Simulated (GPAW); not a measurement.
Property calculation of SnClF

The run: property calculation of SnClF. Method and program: SCAN/plane waves, RKS, dispersion D4, scalar-relativistic datasets (GPAW 26.7.0).

The geometry comes from this level: PBE0-D4/def2-TZVP.

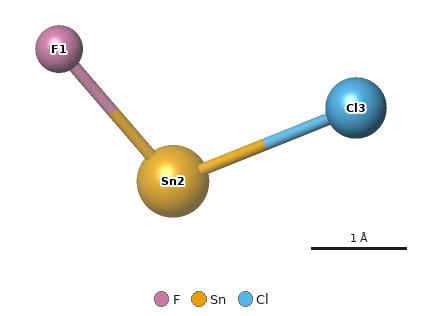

*The input geometry (ball-and-stick view, seen at a tilt; atoms are numbered from 1 in the order of the input). Sticks mark near contacts.*

Input (run.py)
```python
import numpy as np
from ase.calculators.mixing import SumCalculator
from ase.io.zmatrix import parse_zmatrix
from ase.units import Debye
from dftd4.ase import DFTD4
from gpaw import GPAW, PW

# Atomic positions
mol = parse_zmatrix("""
F
Sn 1 1.935108
Cl 2 2.359732 1 96.94222
""")
mol.set_cell([13.0, 13.0, 13.0])
mol.center()

# GPAW settings
calculator = GPAW(mode=PW(600),
                  xc="MGGA_X_SCAN+MGGA_C_SCAN",
                  occupations={"name": "fermi-dirac", "width": 0.01},
                  mixer={"name": "pulay", "beta": 0.1, "nmaxold": 5, "weight": 1.0},
                  convergence={"eigenstates": 1e-06},
                  maxiter=80,
                  txt="-")
mol.calc = SumCalculator([DFTD4(method="SCAN"), calculator])

energy = mol.get_potential_energy()
print(f"Energy: {energy:.5f} eV")
forces = mol.get_forces()
print("Forces (eV/Ang)")
for symbol, f in zip(mol.symbols, forces):
    print(f'{symbol:2} {f[0]:9.4f} {f[1]:9.4f} {f[2]:9.4f}')
dipole = calculator.get_dipole_moment(mol) / Debye
print(f"Dipole                  {np.linalg.norm(dipole):.3f} D")
```

Run on 1 thread of Arm Neoverse V2, 24 GiB of memory available, shared host.

Run as:
```bash
python3 -u run.py | tee run.out
```

Log
```
__  _  _
 | _ |_)|_||  |
 |__||  | ||/\| - 26.7.0

units:  Angstrom and eV
cores:  1
OpenMP: False

Versions:
  Python: 3.12.14
  ASE:    3.29.0
  Numpy:  2.5.5
  Scipy:  1.18.1
  Libxc:  7.0.0

        _gpaw.cpython-312-aarch64-linux-gnu.so

Input parameters:
  mode=PW(ecut=600.0),
  convergence={'eigenstates': 1e-06},
  maxiter=80,
  mixer=Pulay(name='pulay', nmaxold=5, beta=0.1, weight=1.0, sigma=0.015, g_ss=None),
  occupations=Occupations(name='fermi-dirac', width=0.01),
  xc=XC(name='MGGA_X_SCAN+MGGA_C_SCAN')

Diagonalizing LCAO Hamiltonian
Converting LCAO to pw mode
         .-------------------------------.
        /|                               |
       / |                               |
      /  |                               |
     /   |                               |
    /    |                               |
   /     |                               |
  /      |                               |
 *       |                               |
 |       |                               |
 |       |                               |
 |       |              Cl               |
 |       |                               |
 |       |        F   Sn                 |
 |       |                               |
 |       |                               |
 |       .-------------------------------.
 |      /                               /
 |     /                               /
 |    /                               /
 |   /                               /
 |  /                               /
 | /                               /
 |/                               /
 *-------------------------------*

Atoms  # Å, Bohr magnetons
|   | symbol |        x |        y |        z |    initial magnetic moments |
|---|--------|----------|----------|----------|-----------------------------|
| 0 |      F | 5.389838 | 5.328784 | 6.500000 | ( 0.0000,  0.0000,  0.0000) |
| 1 |     Sn | 7.324946 | 5.328784 | 6.500000 | ( 0.0000,  0.0000,  0.0000) |
| 2 |     Cl | 7.610162 | 7.671216 | 6.500000 | ( 0.0000,  0.0000,  0.0000) |

Unit cell  # Å
| periodic |         x |         y |         z |   lengths |    angles |
|----------|-----------|-----------|-----------|-----------|-----------|
|       no | 13.000000 |  0.000000 |  0.000000 | 13.000000 | 90.000000 |
|       no |  0.000000 | 13.000000 |  0.000000 | 13.000000 | 90.000000 |
|       no |  0.000000 |  0.000000 | 13.000000 | 13.000000 | 90.000000 |

Number of symmetries: 2
Symmetry operations  # r_c * U_cc + t_c -> r_c
|   | kind |            matrix            |
|---|------|------------------------------|
| 0 |  E   |  1, 0, 0,  0, 1, 0,  0, 0, 1 |
| 1 |  σ   |  1, 0, 0,  0, 1, 0,  0, 0,-1 |

BZ-sampling:
  Number of BZ points: 1
  Number of IBZ points: 1

  Monkhorst-Pack size: [1, 1, 1]
  Monkhorst-Pack shift: [0, 0, 0]

K-points  # in reciprocal-cell coordinates
|   |                                coordinates |     weight |
|---|--------------------------------------------|------------|
| 0 | (  0.00000000,   0.00000000,   0.00000000) | 1.00000000 |

Plane wave coefficients: 36612
Cutoff: 600.0 eV

Spin-components: 1 (collinear spins)
Bands:           17
Projectors:      16
Spin-degeneracy: 2
Datatype:        float64

  Storage: CPU
  Wave functions: 9_958_464 bytes (9_958_464 per core)
  Projectors: 16_402_176 bytes (16_402_176 per core)

Parallelization:
  kpt:    1
  domain: 1
  band:   1

Density:
  Valence electrons: 28.0
  Components: 1
  Grid points: [75 75 75]
  Charge: 0.0  # |e|

Potential:
  Grid points: [75 75 75]

species:
  F:
    name:    Fluorine
    Z:       9.0
    valence: 7
    core:    2
    charge:  0.0  # [|e|]
    file:    F.PBE.gz
    compensation charges:
      type: gauss
      rc: 0.20  # [Å]
      lmax: 2
    cutoffs:
      filter: 1.14  # [Å]
      core: 0.74  # [Å]
    projectors
    | kind |    occ | energy [eV] | rcut [Å] |
    |------|--------|-------------|----------|
    |   2s |  2.000 |     -29.898 |    0.635 |
    |   2p |  5.000 |     -11.110 |    0.635 |
    |    s |        |      -2.687 |    0.635 |
    |    p |        |      16.102 |    0.635 |
    |    d |        |       0.000 |    0.635 |

    Using partial waves for F as LCAO basis

  Sn:
    name:    Tin
    Z:       50.0
    valence: 14
    core:    36
    charge:  0.0  # [|e|]
    file:    Sn.PBE.gz
    compensation charges:
      type: gauss
      rc: 0.38  # [Å]
      lmax: 2
    cutoffs:
      filter: 2.23  # [Å]
      core: 2.35  # [Å]
    projectors
    | kind |    occ | energy [eV] | rcut [Å] |
    |------|--------|-------------|----------|
    |   5s |  2.000 |     -10.538 |    1.201 |
    |   5p |  2.000 |      -3.696 |    1.270 |
    |   4d | 10.000 |     -25.845 |    1.185 |
    |    s |        |      16.674 |    1.201 |
    |    p |        |      23.515 |    1.270 |
    |    d |        |       1.367 |    1.185 |

    Using partial waves for Sn as LCAO basis

  Cl:
    name:    Chlorine
    Z:       17.0
    valence: 7
    core:    10
    charge:  0.0  # [|e|]
    file:    Cl.PBE.gz
    compensation charges:
      type: gauss
      rc: 0.25  # [Å]
      lmax: 2
    cutoffs:
      filter: 1.40  # [Å]
      core: 1.49  # [Å]
    projectors
    | kind |    occ | energy [eV] | rcut [Å] |
    |------|--------|-------------|----------|
    |   3s |  2.000 |     -20.689 |    0.794 |
    |   3p |  5.000 |      -8.594 |    0.794 |
    |    s |        |       6.523 |    0.794 |
    |    p |        |      18.617 |    0.794 |
    |    d |        |       0.000 |    0.794 |

    Using partial waves for Cl as LCAO basis

Reference energy: -183279.723488  # eV

eigensolver:
  PPCG
  Converge bands: occupied
  niter=2

density mixing:
  Pulay-Mixer
  Linear mixing parameters: 0.1
  Old densities: 5
  No metric

occupation numbers:
  Fermi-Dirac:
    width: 0.0100  # eV

poisson solver:
  ecut: 4800.0  # eV

xc functional:
  name: MGGA_X_SCAN+MGGA_C_SCAN with 2 nearest neighbor stencil

Initialization done in: 2.623 s

convergence criteria:
- Maximum integral of absolute [eigenst]ate change: 1e-06 eV^2 / valence electron
- Maximum [total energy] change in last 3 cyles: 0.0005 eV / valence electron
- Maximum integral of absolute [dens]ity change: 0.0001 electrons / valence electron
maximum number of iterations: 80

SCF iterations
|iter     |     time |      energy | eigst |  dens |
|---------|----------|-------------|-------|-------|
|iter:   1| 00:00:05 |  -53.241297 | -0.01 |       |
|iter:   2| 00:00:10 |  -45.872586 | -0.95 | -1.09 |
|iter:   3| 00:00:15 |  -45.245328 | -0.32 | -1.18 |
|iter:   4| 00:00:20 |  -45.210152 | -1.40 | -1.43 |
|iter:   5| 00:00:25 |  -45.282162 | -1.37 | -1.46 |
|iter:   6| 00:00:30 |  -45.261500 | -2.37 | -1.95 |
|iter:   7| 00:00:35 |  -45.262543 | -2.81 | -2.18 |
|iter:   8| 00:00:40 |  -45.260987c| -3.33 | -2.44 |
|iter:   9| 00:00:44 |  -45.262374c| -3.64 | -2.68 |
|iter:  10| 00:00:49 |  -45.262394c| -4.61 | -3.09 |
|iter:  11| 00:00:54 |  -45.262478c| -4.41 | -3.21 |
|iter:  12| 00:00:59 |  -45.262474c| -5.49 | -3.55 |
|iter:  13| 00:01:03 |  -45.262478c| -5.68 | -3.65 |
|iter:  14| 00:01:08 |  -45.262486c| -6.05c| -3.93 |
|iter:  15| 00:01:13 |  -45.262487c| -6.87c| -4.08c|

Converged in 15 steps
SCF loop duration: 70.488 s (4.699 s/step)
Energy contributions relative to reference atoms: (reference = -183279.723488)

Energy contributions:
  Kinetic:          17.993970
  Coulomb:         -17.775718
  Zero:             -0.087769
  External:          0.000000
  Xc:              -45.392971
  Entropy:          -0.000000
  Spinorbit:         0.000000
  ----------------------------
  Free energy:     -45.262487
  Extrapolated:    -45.262487

dipole moment: (0.465242, -0.513796, 0.000016)  # |e|*Ang

Fermi level: -5.831
Eigenvalues  # (at kpt = [0.000, 0.000, 0.000])
| band index |      eig [eV] | occ [0-2] |
|------------|---------------|-----------|
|          0 |       -29.946 |     2.000 |
|        ... |               |           |
|          6 |       -20.657 |     2.000 |
|          7 |       -12.443 |     2.000 |
|          8 |        -9.708 |     2.000 |
|          9 |        -9.387 |     2.000 |
|         10 |        -9.246 |     2.000 |
|         11 |        -7.998 |     2.000 |
|         12 |        -7.802 |     2.000 |
|         13 |        -7.231 |     2.000 |
|         14 |        -3.393 |     0.000 |
|         15 |        -1.009 |     0.000 |
|         16 |        -0.593 |     0.000 |

Gap: 3.838 eV
Transition (v -> c):
  (s=0, k=0, n=13, [0.00, 0.00, 0.00]) -> (s=0, k=0, n=14, [0.00, 0.00, 0.00])
No difference between direct/indirect transitions
vacuum-level: 0.255  # V
Energy: -45.27025 eV

Forces  # eV/Ang
|        x |        y |       z |
|----------|----------|---------|
| -0.00686 |  0.07063 | 0.00000 |  # F    0
| -0.02346 | -0.05312 | 0.00000 |  # Sn   1
| -0.04492 | -0.01461 | 0.00000 |  # Cl   2

Force computation time: 0.655  # s
Forces (eV/Ang)
F    -0.0066    0.0707    0.0000
Sn   -0.0236   -0.0531    0.0000
Cl   -0.0450   -0.0148    0.0000
Dipole                  3.329 D
```

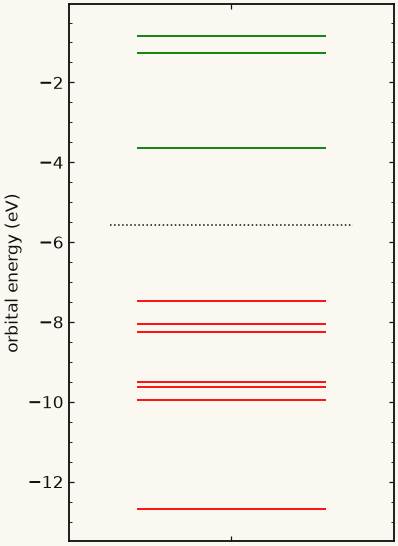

*Orbital energies near the frontier; the dotted line parts filled from empty levels, and levels within 0.02 eV of each other stand side by side.*

Highest filled −7.49 eV, lowest empty −3.65 eV, 3.84 eV apart.

Results in brief

```csv
quantity,value
outcome,converged
energy relative to the program's reference atoms,−45.2703 eV
dispersion energy,−0.000285 hartree
largest force,0.071 eV/Å
HOMO,−7.49 eV
LUMO,−3.65 eV
dipole moment,3.33 D
wall time,74 s
peak memory,0.96 GiB
```
